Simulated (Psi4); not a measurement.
Run report: C$_{2}$H$_{2}$F$_{2}$ (charge +1), single-point calculation (part 1 of 2)

- system: C$_{2}$H$_{2}$F$_{2}$, charge +1, multiplicity 2
- method: OMP2/aug-cc-pVDZ, UHF (Psi4 1.11)

The geometry is that of the parent species in another charge or spin state. The geometry comes from this level: PBE0-D4/def2-TZVP.

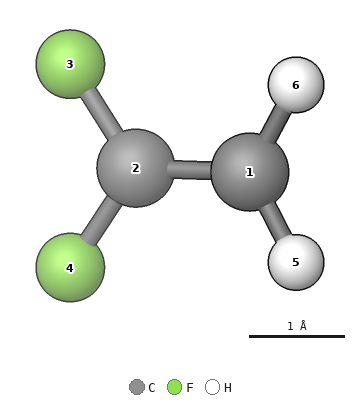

Figure 1. The structure (ball-and-stick view, seen at an oblique angle; atoms are numbered from 1 in the order of the input).

Input (input.json)
```
{
  "schema_name": "qcschema_input",
  "schema_version": 1,
  "molecule": {
    "schema_name": "qcschema_molecule",
    "schema_version": 2,
    "symbols": ["C", "C", "F", "F", "H", "H"],
    "geometry": [-0.21901926, 0.890061, -1.0287669, 0.19842124, -0.74568593, 0.79387394, -0.85963641, -0.68710442, 3.03792372, 1.73703625, -2.68737952, 0.64817606, 0.74493004, 0.68143524, -2.81266836, -1.52236337, 2.42792012, -0.72603278],
    "molecular_charge": 1,
    "molecular_multiplicity": 2,
    "fix_symmetry": "c1"
  },
  "driver": "energy",
  "model": {
    "method": "omp2",
    "basis": "aug-cc-pVDZ"
  },
  "keywords": {
    "reference": "uhf",
    "puream": true,
    "e_convergence": 1e-09,
    "d_convergence": 1e-08,
    "scf_type": "pk",
    "num_frozen_docc": 4,
    "maxiter": 100
  }
}
```

Launched with:
```bash
psi4 --qcschema input.json -n 1 --memory 1600MB
```

The program's output
```
Psi4 1.11 release

   => Loading Basis Set <=

    Name: AUG-CC-PVDZ
    Role: ORBITAL
    Keyword: BASIS

         ---------------------------------------------------------
                                   SCF
                              UHF Reference
                        1 Threads,   1525 MiB Core
         ---------------------------------------------------------

  ==> Geometry <==

    Molecular point group: c1
    Full point group: C1

    Geometry (in Bohr), charge = 1, multiplicity = 2:

       Center              X                  Y                   Z               Mass
    ------------   -----------------  -----------------  -----------------  -----------------
         C           -0.463323318403     1.815562421028    -2.023024989712    12.000000000000
         C           -0.045882818403     0.179815491028    -0.200384149712    12.000000000000
         F           -1.103940468403     0.238397001028     2.043665630288    18.998403162730
         F            1.492732191597    -1.761878098972    -0.346082029712    18.998403162730
         H            0.500625981597     1.606936661028    -3.806926449712     1.007825032230
         H           -1.766667428403     3.353421541028    -1.720290869712     1.007825032230

  Running in c1 symmetry.

  Rotational constants: A =      0.37017  B =      0.35082  C =      0.18012 [cm^-1]
  Rotational constants: A =  11097.35414  B =  10517.30966  C =   5399.77448 [MHz]
  Nuclear repulsion =  118.253191779495239

  Charge       = 1
  Multiplicity = 2
  Electrons    = 31
  Nalpha       = 16
  Nbeta        = 15

  ==> Algorithm <==

  SCF Algorithm Type is PK.
  DIIS enabled.
  MOM disabled.
  Fractional occupation disabled.
  Guess Type is SAD.
  Energy threshold   = 1.00e-09
  Density threshold  = 1.00e-08
  Integral threshold = 1.00e-12

  ==> Primary Basis <==

  Basis Set: AUG-CC-PVDZ
    Blend: AUG-CC-PVDZ
    Number of shells: 46
    Number of basis functions: 110
    Number of Cartesian functions: 118
    Spherical Harmonics?: true
    Max angular momentum: 2

  ==> Integral Setup <==

  Using in-core PK algorithm.
   Calculation information:
      Number of atoms:                   6
      Number of AO shells:              46
      Number of primitives:            114
      Number of atomic orbitals:       118
      Number of basis functions:       110

      Integral cutoff                 1.00e-12
      Number of threads:                 1

  Performing in-core PK
  Using 37277130 doubles for integral storage.
  We computed 584209 shell quartets total.
  Whereas there are 584821 unique shell quartets.

  ==> DiskJK: Disk-Based J/K Matrices <==

    J tasked:                  Yes
    K tasked:                  Yes
    wK tasked:                  No
    Memory [MiB]:             1144
    Schwarz Cutoff:          1E-12

  Minimum eigenvalue in the overlap matrix is 8.1265911459E-05.
  Reciprocal condition number of the overlap matrix is 9.4911566938E-06.
    Using symmetric orthogonalization.

  ==> Pre-Iterations <==

  SCF Guess: Superposition of Atomic Densities via on-the-fly atomic UHF (no occupation information).

   -------------------------
    Irrep   Nso     Nmo
   -------------------------
     A        110     110
   -------------------------
    Total     110     110
   -------------------------

  ==> Iterations <==

                        Total Energy        Delta E     RMS |[F,P]|

   @UHF iter SAD:  -275.09385612971556   -2.75094e+02   0.00000e+00
   @UHF iter   1:  -275.33053838988337   -2.36682e-01   3.92627e-03 ADIIS/DIIS
   @UHF iter   2:  -275.41095139793703   -8.04130e-02   1.92693e-03 ADIIS/DIIS
   @UHF iter   3:  -275.42851605923221   -1.75647e-02   5.27600e-04 ADIIS/DIIS
   @UHF iter   4:  -275.43064098707288   -2.12493e-03   1.66102e-04 ADIIS/DIIS
   @UHF iter   5:  -275.43103118223820   -3.90195e-04   6.83649e-05 DIIS
   @UHF iter   6:  -275.43113986783459   -1.08686e-04   2.78008e-05 DIIS
   @UHF iter   7:  -275.43116063811260   -2.07703e-05   1.13066e-05 DIIS
   @UHF iter   8:  -275.43116370160976   -3.06350e-06   4.49972e-06 DIIS
   @UHF iter   9:  -275.43116418284501   -4.81235e-07   1.83335e-06 DIIS
   @UHF iter  10:  -275.43116426349980   -8.06548e-08   6.98171e-07 DIIS
   @UHF iter  11:  -275.43116427562279   -1.21230e-08   2.04869e-07 DIIS
   @UHF iter  12:  -275.43116427662591   -1.00312e-09   5.46617e-08 DIIS
   @UHF iter  13:  -275.43116427669173   -6.58247e-11   2.41295e-08 DIIS
   @UHF iter  14:  -275.43116427670583   -1.40972e-11   1.17992e-08 DIIS
   @UHF iter  15:  -275.43116427670890   -3.06954e-12   5.55749e-09 DIIS
  Energy and wave function converged.

  ==> Post-Iterations <==

   @Spin Contamination Metric:   5.653665570E-03
   @S^2 Expected:                7.500000000E-01
   @S^2 Observed:                7.556536656E-01
   @S   Expected:                5.000000000E-01
   @S   Observed:                5.000000000E-01

    Orbital Energies [Eh]
    ---------------------

    Alpha Occupied:

       1A    -26.652102     2A    -26.652079     3A    -11.798383
       4A    -11.609125     5A     -2.002481     6A     -1.931482
       7A     -1.445038     8A     -1.182217     9A     -1.096249
      10A     -1.061141    11A     -1.054009    12A     -0.969714
      13A     -0.946206    14A     -0.946033    15A     -0.907960
      16A     -0.766152

    Alpha Virtual:

      17A     -0.157757    18A     -0.116492    19A     -0.079708
      20A     -0.073699    21A     -0.063187    22A     -0.038668
      23A     -0.028322    24A     -0.017409    25A     -0.013211
      26A      0.016897    27A      0.028589    28A      0.055675
      29A      0.056989    30A      0.072447    31A      0.098890
      32A      0.134920    33A      0.137152    34A      0.154849
      35A      0.170286    36A      0.172036    37A      0.186335
      38A      0.186416    39A      0.252586    40A      0.264401
      41A      0.284406    42A      0.294482    43A      0.304969
      44A      0.312492    45A      0.338344    46A      0.347818
      47A      0.376325    48A      0.378275    49A      0.419101
      50A      0.428496    51A      0.453792    52A      0.508674
      53A      0.524743    54A      0.529528    55A      0.586286
      56A      0.591402    57A      0.729744    58A      0.755236
      59A      0.764840    60A      0.794463    61A      0.845979
      62A      0.941165    63A      1.097971    64A      1.111893
      65A      1.137107    66A      1.196409    67A      1.222978
      68A      1.229988    69A      1.264947    70A      1.281520
      71A      1.291846    72A      1.294044    73A      1.310264
      74A      1.408785    75A      1.438521    76A      1.488960
      77A      1.538882    78A      1.584855    79A      1.590596
      80A      1.673468    81A      1.711860    82A      1.735284
      83A      1.759517    84A      1.791911    85A      1.792565
      86A      1.835876    87A      1.926626    88A      1.967324
      89A      2.060278    90A      2.078453    91A      2.199865
      92A      2.252263    93A      2.297666    94A      2.399825
      95A      2.438308    96A      2.659951    97A      2.946329
      98A      3.011969    99A      3.197575   100A      3.617570
     101A      4.630548   102A      4.645793   103A      4.670494
     104A      4.695201   105A      4.696620   106A      4.712197
     107A      4.729944   108A      4.765408   109A      4.856191
     110A      4.950018

    Beta Occupied:

       1A    -26.648476     2A    -26.648448     3A    -11.791892
       4A    -11.594497     5A     -1.992695     6A     -1.922417
       7A     -1.371459     8A     -1.170112     9A     -1.091077
      10A     -1.040523    11A     -1.013198    12A     -0.942828
      13A     -0.936504    14A     -0.931156    15A     -0.899500

    Beta Virtual:

      16A     -0.302450    17A     -0.112904    18A     -0.080467
      19A     -0.078924    20A     -0.072024    21A     -0.043022
      22A     -0.036730    23A     -0.027038    24A     -0.010300
      25A      0.012810    26A      0.018649    27A      0.035027
      28A      0.060076    29A      0.060119    30A      0.079565
      31A      0.103365    32A      0.136273    33A      0.149139
      34A      0.161146    35A      0.174383    36A      0.179349
      37A      0.186525    38A      0.191692    39A      0.255473
      40A      0.286013    41A      0.286850    42A      0.295954
      43A      0.312844    44A      0.322012    45A      0.349274
      46A      0.363772    47A      0.380357    48A      0.389399
      49A      0.425094    50A      0.436166    51A      0.463700
      52A      0.532090    53A      0.535004    54A      0.551679
      55A      0.589810    56A      0.601787    57A      0.759683
      58A      0.767366    59A      0.767474    60A      0.794819
      61A      0.856223    62A      0.945851    63A      1.102629
      64A      1.145082    65A      1.152181    66A      1.201627
      67A      1.230136    68A      1.230341    69A      1.268440
      70A      1.300940    71A      1.308980    72A      1.312905
      73A      1.317439    74A      1.420570    75A      1.440087
      76A      1.489699    77A      1.543222    78A      1.601683
      79A      1.605620    80A      1.680193    81A      1.723914
      82A      1.737708    83A      1.773769    84A      1.806278
      85A      1.813549    86A      1.842382    87A      1.928082
      88A      1.969935    89A      2.080338    90A      2.085673
      91A      2.215565    92A      2.255294    93A      2.307176
      94A      2.403822    95A      2.441926    96A      2.667029
      97A      2.954071    98A      3.017354    99A      3.199918
     100A      3.620887   101A      4.637201   102A      4.653229
     103A      4.677794   104A      4.699643   105A      4.703655
     106A      4.713083   107A      4.736441   108A      4.769208
     109A      4.856750   110A      4.955410

    Final Occupation by Irrep:
              A
    DOCC [    15 ]
    SOCC [     1 ]
    NA   [    16 ]
    NB   [    15 ]

  @UHF Final Energy:  -275.43116427670890

   => Energetics <=

    Nuclear Repulsion Energy =            118.2531917794952392
    One-Electron Energy =                -606.3535562377869610
    Two-Electron Energy =                 212.6692001815827950
    Total Energy =                       -275.4311642767089552

  UHF NO Occupations:
  HONO-2 :   14  A 1.9996250
  HONO-1 :   15  A 1.9985257
  HONO-0 :   16  A 1.0000000
  LUNO+0 :   17  A 0.0014743
  LUNO+1 :   18  A 0.0003750
  LUNO+2 :   19  A 0.0003717
  LUNO+3 :   20  A 0.0003617

Computation Completed

Properties will be evaluated at   0.000000,   0.000000,   0.000000 [a0]

Properties computed using the SCF density matrix

 Multipole Moments:

 ------------------------------------------------------------------------------------
     Multipole            Electronic (a.u.)      Nuclear  (a.u.)        Total (a.u.)
 ------------------------------------------------------------------------------------

 L = 1.  Multiply by 2.5417464519 to convert [e a0] to [Debye]
 Dipole X            :          0.4833075           -0.8221528           -0.3388452
 Dipole Y            :         -1.8936213            3.2212958            1.3276745
 Dipole Z            :          2.1100209           -3.5894198           -1.4793989
 Magnitude           :                                                    2.0164714

 ------------------------------------------------------------------------------------

	total time  =          7 seconds =       0.12 minutes
  Constructing Basis Sets for DFOCC...

   => Loading Basis Set <=

    Name: (AUG-CC-PVDZ AUX)
    Role: JKFIT
    Keyword: DF_BASIS_SCF

   => Loading Basis Set <=

    Name: (AUG-CC-PVDZ AUX)
    Role: RIFIT
    Keyword: DF_BASIS_CC
```

Timing: the Psi4 run behind this (6 atoms in its input) needed 1.8 min of wall time on one thread of Intel Xeon Platinum 8259CL (Skylake/Cascade Lake). The host was shared with other jobs, which can slow a run.
